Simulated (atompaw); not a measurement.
## Pseudopotential generation for Pr

System: praseodymium (Pr, Z = 59), core [Kr] 4d10, reference valence 4f3 5s2 5p6 5d0 6s2 6p0, valence charge 13.
Method: PAW (atompaw) potential, PBE, scalar-relativistic, made with atompaw 4.2.0.5.

Input file:
```
Pr 59
GGA-PBE scalarrelativistic loggrid 2001 logderivrange -5 5 251
6 6 5 4 0 0
6 1 0
5 2 0
4 3 3
0 0 0
c
c
c
c
v
v
c
c
c
v
v
c
c
v
v
3
3.00 2.90 2.60 2.30
n
n
y
1.15
n
y
2.85
n
custom rrkj gramschmidtortho gaussian
bessel
1.80
3.00
2.80
3.00
3.00
3.00
1.05
1.05
```

The lines that ask for output files, and the closing END, are left off the end of the input.

Hardware: 1 CPU thread, shared host.

Command:
```bash
atompaw < Pr.input > Pr.log
```

Output:
```
 Completed calculations for Pr (AE)

 Exchange-correlation type: GGA, Perdew-Burke-Ernzerhof

 Radial integration grid is logarithmic
 r0 =   1.1407368E-04 h =   6.7303470E-03   n =      2001 rmax =   8.0000000E+01

 Scalar relativistic calculation

 AEatom converged in  99 iterations
   nz     =  59.00
   delta  =       6.109333534548E-16

 All Electron Orbital energies:
  n  l      occupancy      energy
  1  0      2.0000000E+00 -3.0735353E+03
  2  0      2.0000000E+00 -4.9445354E+02
  3  0      2.0000000E+00 -1.0667456E+02
  4  0      2.0000000E+00 -2.1203752E+01
  5  0      2.0000000E+00 -2.8685294E+00
  6  0      2.0000000E+00 -2.5449263E-01
  2  1      6.0000000E+00 -4.4240115E+02
  3  1      6.0000000E+00 -9.0190766E+01
  4  1      6.0000000E+00 -1.5819602E+01
  5  1      6.0000000E+00 -1.5783161E+00
  6  1      0.0000000E+00 -9.1525607E-02
  3  2      1.0000000E+01 -6.7059489E+01
  4  2      1.0000000E+01 -8.1220827E+00
  5  2      0.0000000E+00 -1.4878153E-01
  4  3      3.0000000E+00 -9.2037858E-02

 Total energy
   Total                    :   -18474.66115849297057

 ---
 Completed calculations for Pr (SC)

 Exchange-correlation type: GGA, Perdew-Burke-Ernzerhof

 Radial integration grid is logarithmic
 r0 =   1.1407368E-04 h =   6.7303470E-03   n =      2001 rmax =   8.0000000E+01

 Scalar relativistic calculation

 SCatom converged in   4 iterations
   nz     =  59.00
   delta  =       1.734892201675E-15

 Valence Electron Orbital energies:
  n  l      occupancy      energy
   5  0      2.0000000E+00 -2.8685294E+00
   6  0      2.0000000E+00 -2.5449263E-01
   5  1      6.0000000E+00 -1.5783161E+00
   6  1      0.0000000E+00 -9.1525607E-02
   5  2      0.0000000E+00 -1.4878153E-01
   4  3      3.0000000E+00 -9.2037860E-02

 Total energy
   Total                    :   -18474.66115850120696
   Valence                  :     -507.89335645027700

 PAW parameters:
       lmax =            3
         rc =    3.0171456802732606
        irc =         1514
   rc_shape =    2.9172990820201337
    rc_vloc =    2.6018886280321869
    rc_core =    2.3050115413727852
   Vloc: truncated form - Vps(r)=A.sin(qr)/r for r<rc
   Projector type: RRKJ pseudization + Gram-Schmidt ortho.
   Gaussian compensation charge shape with gausstol =   1.0000E-04

 Number of basis functions     8
 No.   n  nodes  l      Energy         Cp coeff         Occ
  1    5    4    0   -0.2868529E+01  0.1000000E+01  0.2000000E+01
  2    6    5    0   -0.2544926E+00 -0.6864732E+02  0.2000000E+01
  3    5    3    1   -0.1578316E+01  0.1000000E+01  0.6000000E+01
  4    6    4    1   -0.9152561E-01  0.6341847E+00  0.0000000E+00
  5    5    2    2   -0.1487815E+00  0.1000000E+01  0.0000000E+00
  6  999    3    2    0.1150000E+01  0.3933129E+00  0.0000000E+00
  7    4    0    3   -0.9203786E-01  0.1000000E+01  0.3000000E+01
  8  999    1    3    0.2850000E+01  0.3027758E+00  0.0000000E+00

 Eigenvalues of overlap operator (in the basis of projectors):
    1        6.29896382E-02
    2        1.22811717E-01
    3        1.48542959E-01
    4        2.20844771E-01
    5        2.85460781E+00
    6        5.14412246E+00
    7        1.25137428E+01
    8        5.95340381E+02

 Orbital leakage outside PAW augmentation regions
   orb  is_core?  %out_of_sphere
   1 0    T           0.00
   2 0    T          -0.00
   3 0    T          -0.00
   4 0    T           0.00
   5 0    F           0.89
   6 0    F          84.78
   2 1    T           0.00
   3 1    T           0.00
   4 1    T           0.00
   5 1    F           4.08
   6 1    F          95.67
   3 2    T           0.00
   4 2    T           0.00
   5 2    F          49.07
   4 3    F           3.82

 Summary of PAW energies
   Total valence energy     :   -507.89370635105729
   Smooth energy            :     88.85604764565025
   One center               :   -596.74975399670757
   Smooth kinetic           :     53.31122966376757
   Vloc energy              :     35.01420894848342
   Smooth exch-corr         :    -14.09376759810974
   One-center xc            :   -417.40903687239705
```

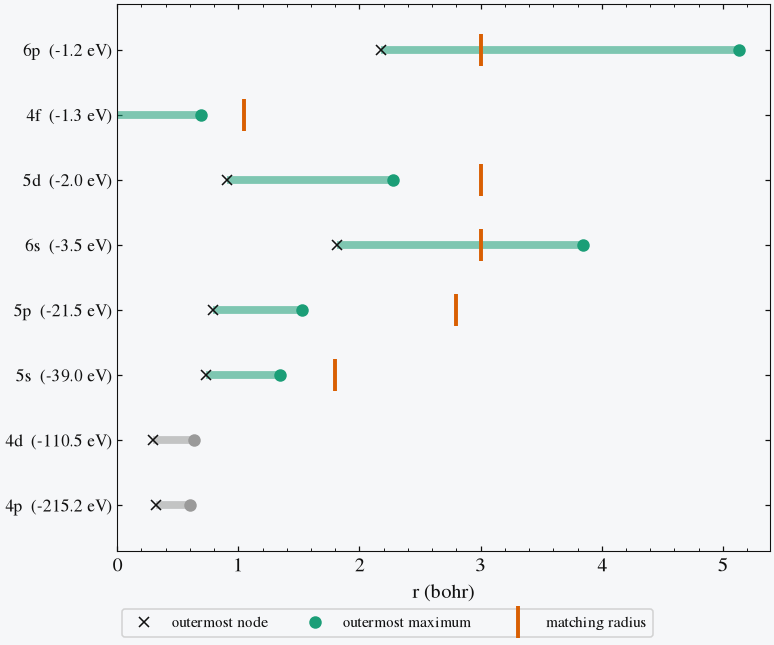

*Outer shells of the all-electron reference atom: each bar runs from the outermost node (or the nucleus) to the outermost maximum of u(r); the tick is the radius chosen for the pseudo-wave. Shells without a tick have no pseudo-wave of their own. Levels, nodes and maxima are from ld1.x, scalar-relativistic.*

- Radii against the shells: 5s: 1.80 bohr, outside the maximum; 5p: 2.80 bohr, outside the maximum; 6s: 3.00 bohr, between node and maximum; 5d: 3.00 bohr, outside the maximum; 4f: 1.05 bohr, outside the maximum; 6p: 3.00 bohr, between node and maximum.

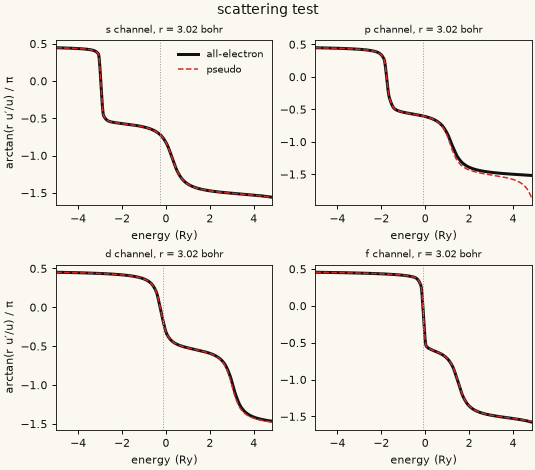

*Unwrapped phase arctan(r u′/u) in units of π against energy, all-electron (solid) and pseudo (dashed); the pseudo phase is matched to the all-electron one at the reference energy. Here u = r R(r). A near-vertical step is a level narrower than the spacing of the points behind the curves. The dotted line marks the reference energy of the channel.*

- Range over which the phases agree within 0.05 rad: s: over the whole range drawn; p: up to about 0.8 Ry; d: up to about 2.7 Ry; f: over the whole range drawn.
- First channel to depart above its reference energy: the p channel: its phase error passes 0.05 rad 0.9 Ry above its reference energy, against 2.9 Ry for d.

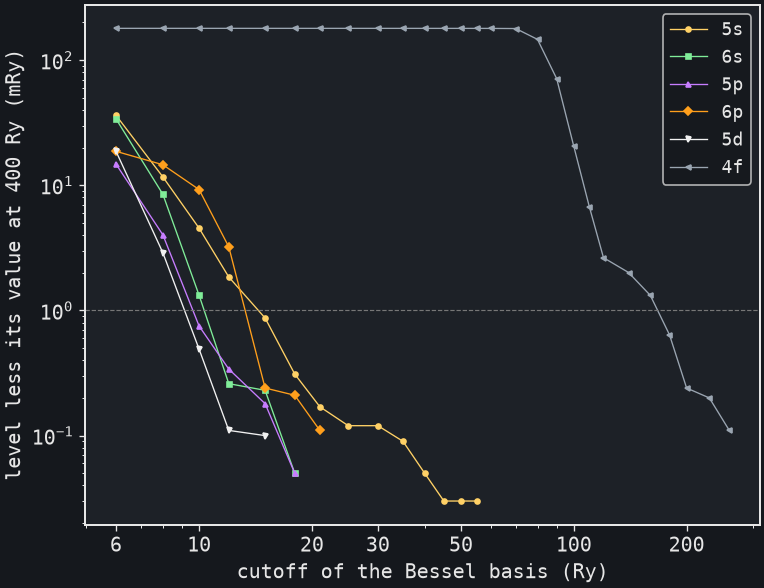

*The pseudo-atom Hamiltonian at the reference potential is diagonalised in spherical Bessel functions (20 bohr box) up to the cutoff. Curves: distance of each valence level from its value at 400 Ry.*

- Cutoffs from which each level stays within 1 mRy: 5s: 15 Ry; 6s: 12 Ry; 5p: 10 Ry; 6p: 15 Ry; 5d: 10 Ry; 4f: 180 Ry.
- Cutoffs for 10 and 1 mRy in the occupation-weighted sum of levels: 120 Ry and 200 Ry, on the ladder of cutoffs that was run.
- Hardest occupied shell: 4f: its level needs 180 Ry to come within 1 mRy, against 15 Ry for 5s.

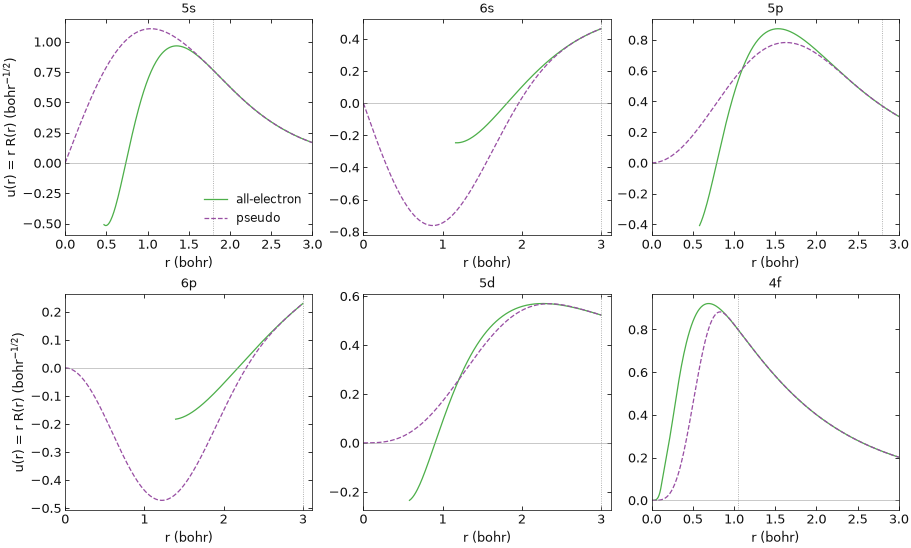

*Pseudo-waves (dashed) against the all-electron radial functions (solid). Dotted lines mark the matching radii. The innermost oscillations of some all-electron curves aren't drawn.*

Pseudo-waves: 5s has no node; 6s has a node at about 2.0 bohr; 5p has no node; 6p has a node at about 2.3 bohr; 5d has no node; 4f has no node. A node in 6s and 6p is allowed, since a lower shell of the same l is also in the valence.

Results in brief:

- outcome: generated
- cutoffs needed: 120 Ry and 200 Ry (the cutoffs, on a coarse ladder, from which the occupation-weighted sum of valence levels, in a spherical-Bessel basis at the reference potential, stays within 10 and 1 mRy of its value at 400 Ry); ghost states and empty shells don't enter this sum
- ghost test: no ghost state below the valence levels in the s, p, d, f channels (spherical-Bessel basis up to 400 Ry, 20 bohr box)
- lowest eigenvalue of the overlap operator S in a Bessel basis (separate test): 0.072 (s channel)
- overlap eigenvalues printed by atompaw (projector basis): 0.063, 0.123, 0.149, 0.221, 2.85, 5.14, 12.5, 595
- share of each valence orbital outside the PAW sphere: 5s 1 %, 6s 85 %, 5p 4 %, 6p 96 %, 5d 49 %, 4f 4 %
- range over which the phases arctan(r u′/u) at the test radius agree within 0.05 rad (a looser test near the poles than one of phase shifts): s: over the whole range computed; p: up to about 0.8 Ry; d: up to about 2.7 Ry; f: over the whole range computed
- valence energy, all-electron and PAW: −507.8934 and −507.8937 Ry
- wall time: 69 s
